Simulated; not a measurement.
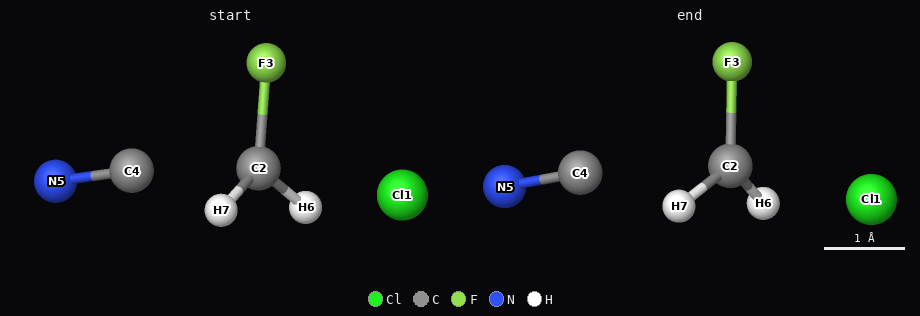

The structure of C2H2ClFN (charge −1) (coarse preliminary run) before (left) and after (right) a saddle-point search, at one scale.

Style: ball-and-stick. Shown at a tilt.

The reaction that was planned forms C2–C4 and breaks Cl1–C2 (atoms numbered from 1 in input order).

All numbers below come from an electronic-structure code, RKS PBE0-D4/def2-SVPD.

Summarise the run.

The search converged after 12 steps with a largest force component of 0.00065 eV/Å and a curvature of −9.88 eV/Å² along the mode that it followed. The largest moves after the best rigid fit, 0.18 Å, are those of C2 and N5. Largest moves by element: C 0.18 Å, N 0.18 Å, Cl 0.15 Å, F 0.09 Å, H 0.06 Å. Some distances before and after: C2–C4 1.940 → 2.295 Å, Cl1–C2 2.222 → 2.192 Å, C2–F3 1.339 → 1.315 Å. The run took about 4 core-minutes on a shared host.
